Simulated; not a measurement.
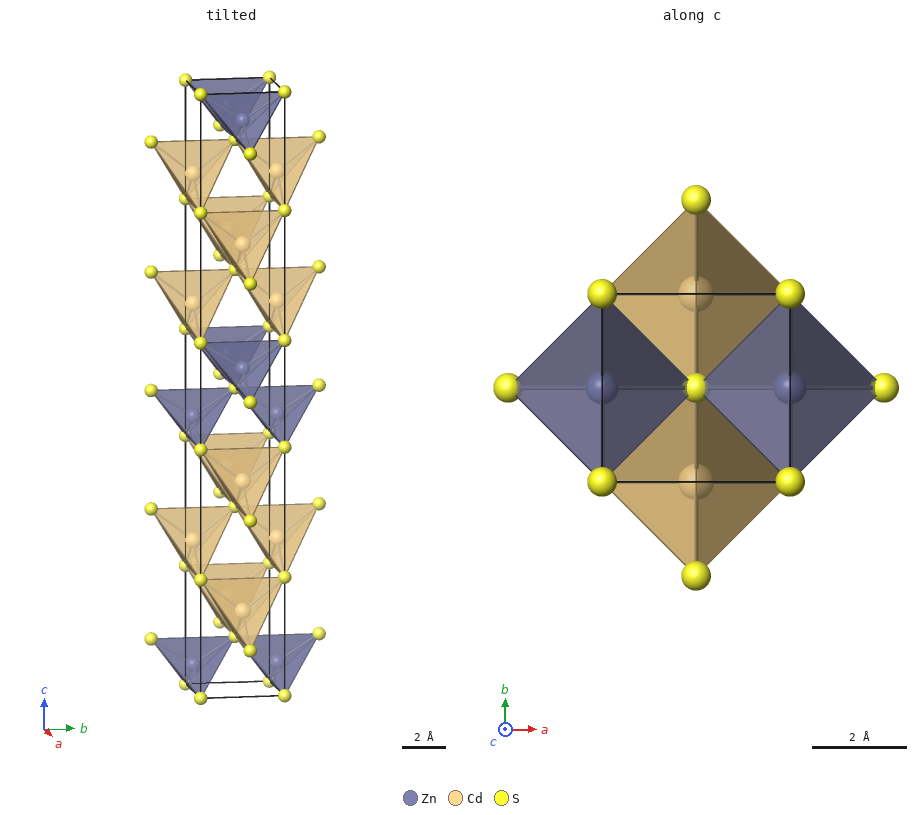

An orthographic polyhedral view of the structure, slightly off an axis and along the c axis. One conventional unit cell is framed, with atoms on its boundary repeated. Some atoms of the next cells are drawn as well.

Zn₂Cd₃S₅, space group I-4m2 (No. 119), a = 4.033 Å, b = 4.033 Å, c = 28.960 Å, α = 90.00°, β = 90.00°, γ = 90.00°. The structure comes from a structure type filled with these elements by a generator (whether the compound takes this form wasn't checked). Earlier steps of the study, as a rule a relaxation of our own, may have changed the cell and positions, so they can lie some per cent off the listed ones. A calculation with the program used it as input.

This one geometry was computed with an electronic-structure code (DFT, plane waves, PAW) at three levels of theory: PBEsol, r2SCAN and PBE.

Question: Which level gives the highest pressure at this volume, and what does that say about its equilibrium volume?

Answer: Highest: PBE (0.0 GPa), which points to the largest equilibrium volume. Lowest, with the smallest volume: PBEsol (-3.1 GPa). Levels within 0.5 GPa of each other can't be told apart.

Question: How does the band gap change with the level of theory?

Answer: PBEsol: a gap of 1.14 eV, direct; PBE: a gap of 1.27 eV, direct; r2SCAN: a gap of 1.74 eV, direct.

Question: Collect the results in a table.

Answer:
| level | cutoff (eV) | k-mesh of the run's cell | gap (eV) | pressure (GPa) |
| --- | --- | --- | --- | --- |
| PBEsol | 420 | 10×10×10 | 1.14 | -3.1 |
| r2SCAN | 500 | 10×10×10 | 1.74 | -1.7 |
| PBE | 420 | 10×10×10 | 1.27 | 0.0 |

Gaps are taken on the k-mesh, the band path or extra points of each run.

Wall time of the runs with 10 atoms in the input: PBEsol single point, 3.8 min; PBE single point, 4.7 min; r2SCAN single point, 6.5 min. They ran on 4 threads of Intel Xeon at 2.7 GHz. Launch command: `dft run input.yaml --threads 4 --pin off --max-ram 8192MiB --backend cpu --events-out ev --progress --plain --runs-dir out`. The times give a sense of scale, and aren't a controlled comparison. The hosts were shared with other jobs. The program was a development build.
